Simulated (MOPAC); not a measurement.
Run report: CH7OSi2, frequency calculation (part 1 of 3)

- system: CH7OSi2, multiplicity 2, SMILES C[SiH]O[SiH3]
- method: PM7, unrestricted, dispersion built in, COSMO solvent dmso (MOPAC 23.2.5)

The geometry was optimised with PM7.

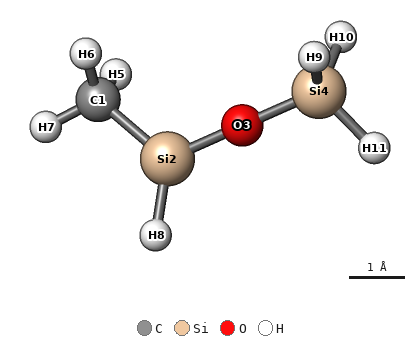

Figure 1. The structure (ball-and-stick view, seen at a tilt; atoms are numbered from 1 in the order of the input). Bond lengths as drawn: C–H 1.11 Å, C–Si 1.82 Å, H–Si 1.44 to 1.46 Å and O–Si 1.56 to 1.60 Å.

Input file (mol.mop)
```
PM7 UHF PRECISE FORCE THERMO EPS=46.8 THREADS=1 AUX(PRECISION=6)


C      0.000000 1     0.000000 1     0.000000 1
Si     1.817827 1     0.000000 1     0.000000 1
O      2.571835 1     1.369827 1     0.000000 1
Si     3.340716 1     2.768010 1    -0.015724 1
H     -0.411313 1     0.478082 1    -0.915265 1
H     -0.406242 1     0.579011 1     0.857836 1
H     -0.454635 1    -1.009406 1     0.057358 1
H      2.581358 1    -1.216988 1     0.003710 1
H      3.397073 1     3.321907 1     1.332118 1
H      2.648826 1     3.715177 1    -0.881952 1
H      4.702652 1     2.591049 1    -0.506100 1
```

Machine: 1 thread of Arm Neoverse V1, 24 GiB of memory available, shared host.

Run as:
```bash
mopac mol.mop
```

Log
```
MOPAC v23.2.5
PM7 CALCULATION RESULTS

 *  PM7        - The PM7 Hamiltonian to be used
 *  UHF        - UNRESTRICTED HARTREE-FOCK CALCULATION
 *  EPS=46.8   - USE COSMO IMPLICIT SOLVATION MODEL
 *  PRECISE    - TIGHTER CRITERIA TO BE USED
 *  FORCE      - FORCE CALCULATION SPECIFIED
 *  THREADS=1  - MULTI-THREADING NOT USED
 *  AUX        - OUTPUT AUXILIARY INFORMATION
 *  THERMO     - THERMODYNAMIC QUANTITIES TO BE CALCULATED
PM7 UHF PRECISE FORCE THERMO EPS=46.8 THREADS=1 AUX(PRECISION=6)

   ATOM   CHEMICAL          X               Y               Z
  NUMBER   SYMBOL      (ANGSTROMS)     (ANGSTROMS)     (ANGSTROMS)

     1       C          0.00000000  *   0.00000000  *   0.00000000  *
     2      Si          1.81782700  *   0.00000000  *   0.00000000  *
     3       O          2.57183500  *   1.36982700  *   0.00000000  *
     4      Si          3.34071600  *   2.76801000  *  -0.01572400  *
     5       H         -0.41131300  *   0.47808200  *  -0.91526500  *
     6       H         -0.40624200  *   0.57901100  *   0.85783600  *
     7       H         -0.45463500  *  -1.00940600  *   0.05735800  *
     8       H          2.58135800  *  -1.21698800  *   0.00371000  *
     9       H          3.39707300  *   3.32190700  *   1.33211800  *
    10       H          2.64882600  *   3.71517700  *  -0.88195200  *
    11       H          4.70265200  *   2.59104900  *  -0.50610000  *

          CARTESIAN COORDINATES

    NO.       ATOM           X           Y           Z

     1         C          0.0000      0.0000      0.0000
     2        Si          1.8178      0.0000      0.0000
     3         O          2.5718      1.3698      0.0000
     4        Si          3.3407      2.7680     -0.0157
     5         H         -0.4113      0.4781     -0.9153
     6         H         -0.4062      0.5790      0.8578
     7         H         -0.4546     -1.0094      0.0574
     8         H          2.5814     -1.2170      0.0037
     9         H          3.3971      3.3219      1.3321
    10         H          2.6488      3.7152     -0.8820
    11         H          4.7027      2.5910     -0.5061

           Empirical Formula: C H7 O Si2  =    11 atoms

      MOLECULAR POINT GROUP   :   C1

          UHF CALCULATION, NO. OF ALPHA ELECTRONS =   13
                           NO. OF BETA  ELECTRONS =   12

          HEAT OF FORMATION =    -101.942434 KCALS/MOLE

          CARTESIAN COORDINATE DERIVATIVES

   NUMBER  ATOM         X            Y            Z

     1       C     -0.015443    -0.045194     0.137797
     2      Si      0.527623    -0.196724    -0.312842
     3       O     -1.281974     0.301528     0.200892
     4      Si      0.922118     0.049430    -0.335498
     5       H      0.083957    -0.028395     0.001429
     6       H      0.017045     0.035460     0.008796
     7       H      0.000623     0.043571    -0.049798
     8       H     -0.027554    -0.004073     0.083144
     9       H     -0.049895    -0.025156     0.067287
    10       H     -0.214924    -0.067342     0.081169
    11       H      0.038424    -0.063106     0.117622

 DIPOLE           X         Y         Z       TOTAL
 POINT-CHG.     0.147     0.563    -0.028     0.582
 HYBRID        -0.741     0.259     0.008     0.785
 SUM           -0.594     0.822    -0.021     1.014

          GRADIENT NORM =   1.81165

                              **** WARNING ****

           GRADIENT IS VERY LARGE FOR A THERMO CALCULATION
           RESULTS ARE LIKELY TO BE INACCURATE IF THERE ARE
           ANY LOW-LYING VIBRATIONS (LESS THAN ABOUT 400CM-1)
           GRADIENT NORM SHOULD BE LESS THAN ABOUT 1.0 FOR THERMO
           TO GIVE ACCURATE RESULTS

          TIME FOR SCF CALCULATION =    0.02

          TIME FOR DERIVATIVES     =    0.01

          MOLECULAR WEIGHT =   91.24

          ROTATIONAL CONSTANTS IN CM(-1)

          A =    0.50779933   B =    0.06551268   C =    0.05984756

           PRINCIPAL MOMENTS OF INERTIA IN UNITS OF 10**(-40)*GRAM-CM**2

          A =       55.1256   B =      427.2875   C =      467.7342

          ORIENTATION OF MOLECULE IN FORCE CALCULATION

    NO.       ATOM         X         Y         Z

     1          C      -2.1722   -1.1857    0.0054
     2         Si      -0.3543   -1.1857    0.0054
     3          O       0.3997    0.1841    0.0054
     4         Si       1.1686    1.5823   -0.0103
     5          H      -2.5835   -0.7077   -0.9098
     6          H      -2.5784   -0.6067    0.8633
     7          H      -2.6268   -2.1951    0.0628
     8          H       0.4092   -2.4027    0.0091
     9          H       1.2249    2.1362    1.3375
    10          H       0.4767    2.5294   -0.8765
    11          H       2.5305    1.4053   -0.5007

    FIRST DERIVATIVES WILL BE USED IN THE CALCULATION OF SECOND DERIVATIVES

          ESTIMATED TIME TO COMPLETE CALCULATION =        4.12 SECONDS

    FOR POINT-GROUP C1   THERE ARE   1 UNIQUE SYMMETRY FUNCTIONS.

 STEP:   1 TIME =     0.06 SECS, INTEGRAL =      0.06 TIME LEFT: 172799.91
 STEP:   2 TIME =     0.06 SECS, INTEGRAL =      0.12 TIME LEFT: 172799.84
 STEP:   3 TIME =     0.09 SECS, INTEGRAL =      0.22 TIME LEFT: 172799.75
 STEP:   4 TIME =     0.06 SECS, INTEGRAL =      0.28 TIME LEFT: 172799.69
 STEP:   5 TIME =     0.06 SECS, INTEGRAL =      0.34 TIME LEFT: 172799.62
 STEP:   6 TIME =     0.09 SECS, INTEGRAL =      0.44 TIME LEFT: 172799.53
 STEP:   7 TIME =     0.11 SECS, INTEGRAL =      0.55 TIME LEFT: 172799.42
 STEP:   8 TIME =     0.09 SECS, INTEGRAL =      0.64 TIME LEFT: 172799.33
 STEP:   9 TIME =     0.16 SECS, INTEGRAL =      0.80 TIME LEFT: 172799.16
 STEP:  10 TIME =     0.11 SECS, INTEGRAL =      0.91 TIME LEFT: 172799.05
 STEP:  11 TIME =     0.09 SECS, INTEGRAL =      1.01 TIME LEFT: 172798.96
 STEP:  12 TIME =     0.09 SECS, INTEGRAL =      1.09 TIME LEFT: 172798.88
 STEP:  13 TIME =     0.12 SECS, INTEGRAL =      1.21 TIME LEFT: 172798.76
 STEP:  14 TIME =     0.09 SECS, INTEGRAL =      1.30 TIME LEFT: 172798.67
 STEP:  15 TIME =     0.09 SECS, INTEGRAL =      1.39 TIME LEFT: 172798.58
 STEP:  16 TIME =     0.12 SECS, INTEGRAL =      1.51 TIME LEFT: 172798.46
 STEP:  17 TIME =     0.09 SECS, INTEGRAL =      1.60 TIME LEFT: 172798.37
 STEP:  18 TIME =     0.11 SECS, INTEGRAL =      1.71 TIME LEFT: 172798.26
 STEP:  19 TIME =     0.09 SECS, INTEGRAL =      1.80 TIME LEFT: 172798.17
 STEP:  20 TIME =     0.08 SECS, INTEGRAL =      1.88 TIME LEFT: 172798.09
 STEP:  21 TIME =     0.10 SECS, INTEGRAL =      1.98 TIME LEFT: 172797.99
 STEP:  22 TIME =     0.10 SECS, INTEGRAL =      2.08 TIME LEFT: 172797.89
 STEP:  23 TIME =     0.09 SECS, INTEGRAL =      2.17 TIME LEFT: 172797.80
 STEP:  24 TIME =     0.21 SECS, INTEGRAL =      2.38 TIME LEFT: 172797.59
 STEP:  25 TIME =     0.10 SECS, INTEGRAL =      2.48 TIME LEFT: 172797.48
 STEP:  26 TIME =     0.11 SECS, INTEGRAL =      2.59 TIME LEFT: 172797.38
 STEP:  27 TIME =     0.11 SECS, INTEGRAL =      2.70 TIME LEFT: 172797.27
 STEP:  28 TIME =     0.09 SECS, INTEGRAL =      2.80 TIME LEFT: 172797.17
 STEP:  29 TIME =     0.09 SECS, INTEGRAL =      2.89 TIME LEFT: 172797.08
 STEP:  30 TIME =     0.09 SECS, INTEGRAL =      2.98 TIME LEFT: 172796.98
 STEP:  31 TIME =     0.09 SECS, INTEGRAL =      3.08 TIME LEFT: 172796.89
 STEP:  32 TIME =     0.11 SECS, INTEGRAL =      3.19 TIME LEFT: 172796.78
 STEP:  33 TIME =     0.11 SECS, INTEGRAL =      3.30 TIME LEFT: 172796.67

(To convert to Hartree/Bohr^2, multiply by (10^(-21) x N x a0^2)/(4.184 x 627.51) =  0.0642)

           FORCE MATRIX IN MILLIDYNES/ANGSTROM

                  C  1      Si  2       O  3      Si  4       H  5       H  6
 ------------------------------------------------------------------------------
     C    1   9.104147
    Si    2   2.061516   8.845250
     O    3   0.404336   4.038118   8.388858
    Si    4   0.121365   1.092286   3.483101   9.071376
     H    5   3.312786   0.519188   0.056808   0.022776   4.003557
     H    6   3.308774   0.515089   0.057270   0.026920   0.469831   4.006144
     H    7   3.335057   0.511396   0.038771   0.013257   0.458699   0.456870
     H    8   0.143887   3.132443   0.195679   0.032207   0.008416   0.009031
     H    9   0.011625   0.030110   0.265704   2.872026   0.002038   0.002557
     H   10   0.011616   0.038153   0.263127   2.878132   0.002689   0.002545
     H   11   0.014484   0.032305   0.263355   2.878497   0.002172   0.002048

                  H  7       H  8       H  9       H 10       H 11
 ------------------------------------------------------------------
     H    7   4.032505
     H    8   0.010387   3.248872
     H    9   0.002654   0.002324   3.084712
     H   10   0.002966   0.004388   0.174613   3.088529
     H   11   0.002222   0.001854   0.175855   0.175085   3.086866

          HEAT OF FORMATION =    -101.942434 KCALS/MOLE

          ZERO POINT ENERGY      43.692 KCAL/MOL

           NORMAL COORDINATE ANALYSIS (Total motion = 1 Angstrom)

   Root No.       1         2         3         4         5         6         7         8

                 1 A       2 A       3 A       4 A       5 A       6 A       7 A       8 A

                  38.7      82.4     122.4     133.4     252.0     288.5     560.0     686.3

   x  C    1   -0.0020    0.0073    0.0004    0.0014   -0.0473   -0.0008    0.0703   -0.0087
   y  C    1   -0.0194    0.0633   -0.0130   -0.0122   -0.0735   -0.0024    0.0168   -0.0012
   z  C    1    0.0269    0.0152   -0.0049    0.0146    0.0016    0.0217   -0.0004   -0.0001
   x Si    2   -0.0020    0.0073   -0.0002    0.0002   -0.0424   -0.0009    0.0110    0.0007
   y Si    2    0.0051   -0.0171    0.0029    0.0019    0.0412    0.0009    0.0936    0.0010
   z Si    2   -0.0140   -0.0123   -0.0231   -0.0004   -0.0006   -0.0589   -0.0002    0.0002
   x  O    3   -0.0188    0.0565   -0.0178   -0.0202    0.1009    0.0009    0.0067   -0.0249
   y  O    3    0.0144   -0.0445    0.0129    0.0130   -0.0347    0.0003   -0.0053    0.0152
   z  O    3   -0.0077    0.0048    0.1001   -0.0516   -0.0004    0.0421   -0.0011    0.0051
   x Si    4    0.0113   -0.0356    0.0081    0.0085    0.0147    0.0008   -0.0481    0.0272
   y Si    4   -0.0021    0.0056   -0.0026   -0.0022    0.0192    0.0003   -0.0878   -0.0170
   z Si    4    0.0037    0.0029   -0.0182    0.0182    0.0008    0.0008    0.0006   -0.0052
   x  H    5   -0.0285    0.0129   -0.0211   -0.0170   -0.1046   -0.0602    0.0082   -0.0007
   y  H    5    0.0259    0.0169   -0.1292   -0.2280   -0.1508   -0.0414   -0.0318    0.0060
   z  H    5    0.0626   -0.0116   -0.0559   -0.0903   -0.0112    0.0294    0.0002    0.0001
   x  H    6    0.0079    0.0523    0.0113    0.0100   -0.1117    0.0509   -0.0018    0.0012
   y  H    6   -0.0735    0.1473    0.0905    0.1876   -0.0946    0.0330   -0.0330    0.0061
   z  H    6    0.0679   -0.0193   -0.0690   -0.1154   -0.0175    0.0238    0.0008   -0.0002
   x  H    7    0.0139   -0.0410    0.0095    0.0081    0.0606    0.0050    0.1854   -0.0232
   y  H    7   -0.0292    0.0901   -0.0098   -0.0018   -0.1239   -0.0010   -0.0433    0.0072
   z  H    7   -0.0182    0.0939    0.1187    0.2442    0.0309    0.0929    0.0018   -0.0003
   x  H    8    0.0113   -0.0341    0.0120    0.0128   -0.0807   -0.0003    0.0572    0.0558
   y  H    8    0.0132   -0.0427    0.0101    0.0098    0.0143    0.0026    0.1231    0.0356
   z  H    8   -0.0445   -0.0657   -0.2197   -0.0035   -0.0236    0.5764    0.0011    0.0018
   x  H    9   -0.1711   -0.1599    0.0552   -0.0130   -0.0225    0.0139   -0.0546   -0.1602
   y  H    9    0.0924    0.0603    0.0709   -0.0440    0.0254    0.0234   -0.0995   -0.0424
   z  H    9   -0.0274   -0.0144   -0.0506    0.0363   -0.0002   -0.0094    0.0061    0.0158
   x  H   10    0.1505   -0.0325    0.0006    0.0442   -0.0331   -0.0055   -0.0563   -0.2269
   y  H   10   -0.0524   -0.0663   -0.0411    0.0362   -0.0172   -0.0142   -0.0943   -0.1622
   z  H   10   -0.1622   -0.0785   -0.0545    0.0318   -0.0013   -0.0101   -0.0008    0.0299
   x  H   11    0.0783    0.0070   -0.0093    0.0176    0.0244   -0.0047   -0.0490    0.0764
   y  H   11   -0.0586    0.0679   -0.0523   -0.0110    0.0899   -0.0099   -0.0976    0.3701
   z  H   11    0.2107    0.0999   -0.0493    0.0465    0.0041   -0.0109    0.0002    0.0149

   Root No.       9        10        11        12        13        14        15        16

                 9 A      10 A      11 A      12 A      13 A      14 A      15 A      16 A

                 693.0     721.0     758.9     775.1     817.9     846.6     847.9     851.5

   x  C    1   -0.0007   -0.0774   -0.0937    0.0026    0.0148   -0.0066   -0.0019   -0.0071
   y  C    1   -0.0004   -0.0042    0.0259   -0.0020    0.0490   -0.0090   -0.0058   -0.0084
   z  C    1    0.0005   -0.0004    0.0024    0.0681    0.0005    0.0006   -0.0005   -0.0007
   x Si    2   -0.0001    0.0201    0.0668   -0.0018   -0.0131    0.0052    0.0013    0.0058
   y Si    2    0.0004   -0.0005    0.0059    0.0003   -0.0215    0.0039    0.0022    0.0036
   z Si    2   -0.0018    0.0002   -0.0007   -0.0182   -0.0002   -0.0005    0.0002    0.0004
   x  O    3   -0.0044    0.0226   -0.0059    0.0006   -0.0055    0.0050    0.0023    0.0047
   y  O    3    0.0023   -0.0008    0.0141   -0.0003   -0.0065    0.0089    0.0050    0.0104
   z  O    3   -0.0346   -0.0006   -0.0002    0.0028    0.0000   -0.0004   -0.0003    0.0002
   x Si    4    0.0049   -0.0085   -0.0064   -0.0002    0.0012   -0.0095   -0.0200   -0.0070
   y Si    4   -0.0026   -0.0082   -0.0102    0.0000    0.0023   -0.0215   -0.0018   -0.0239
   z Si    4    0.0354    0.0006    0.0001   -0.0000    0.0000   -0.0117    0.0022    0.0118
   x  H    5    0.0050   -0.0425   -0.1397    0.3808   -0.1080    0.0179    0.0089    0.0080
   y  H    5    0.0017    0.0253   -0.0446    0.0079   -0.0528    0.0074    0.0046    0.0061
   z  H    5   -0.0015    0.0037    0.0067   -0.1283    0.0096   -0.0033   -0.0008   -0.0006
   x  H    6   -0.0021   -0.0293   -0.1800   -0.3436   -0.1414    0.0156    0.0172    0.0197
   y  H    6    0.0010    0.0269   -0.0434    0.0001   -0.0562    0.0079    0.0053    0.0071
   z  H    6   -0.0013   -0.0022   -0.0169   -0.1268   -0.0128    0.0011    0.0026    0.0032
   x  H    7   -0.0041   -0.1548    0.0830   -0.0314    0.2644   -0.0533   -0.0320   -0.0491
   y  H    7    0.0015    0.0419   -0.0525    0.0058   -0.0842    0.0154    0.0097    0.0138
   z  H    7   -0.0008    0.0006   -0.0020   -0.0995    0.0014   -0.0012    0.0007    0.0005
   x  H    8    0.0064    0.4351   -0.1831    0.0068    0.1171   -0.0364   -0.0177   -0.0404
   y  H    8    0.0044    0.2590   -0.1507    0.0059    0.0593   -0.0223   -0.0098   -0.0255
   z  H    8   -0.0004   -0.0013    0.0009    0.0133   -0.0001    0.0000    0.0003   -0.0000
   x  H    9    0.1640    0.0160   -0.0143   -0.0023    0.0439    0.1349    0.3384   -0.0926
   y  H    9    0.3496   -0.0071   -0.0427   -0.0052    0.0606    0.2238   -0.1383    0.1374
   z  H    9   -0.1251   -0.0011    0.0134    0.0020   -0.0248   -0.1076    0.0416   -0.0555
   x  H   10   -0.1604    0.0317   -0.0317    0.0076    0.0492   -0.0491    0.1327    0.2647
   y  H   10   -0.2627    0.0168   -0.0399    0.0013    0.0496    0.1551   -0.0991    0.1437
   z  H   10   -0.1278   -0.0030   -0.0113   -0.0051    0.0122    0.2144   -0.2151   -0.0376
   x  H   11   -0.0641   -0.0141   -0.0095   -0.0012    0.0164    0.0886    0.0603   -0.0654
   y  H   11   -0.0679   -0.0565   -0.0400    0.0042    0.0781    0.0696    0.2061    0.2186
   z  H   11   -0.1383   -0.0018    0.0023   -0.0047    0.0118    0.2330    0.1165   -0.2452

   Root No.      17        18        19        20        21        22        23        24

                17 A      18 A      19 A      20 A      21 A      22 A      23 A      24 A

                1059.3    1246.1    1254.6    1264.1    2300.9    2301.9    2316.5    2373.7
```

Cost: the MOPAC run behind this (11 atoms in its input) took 3.6 s of wall time on one thread of Arm Neoverse V1. The machine was shared with other jobs.
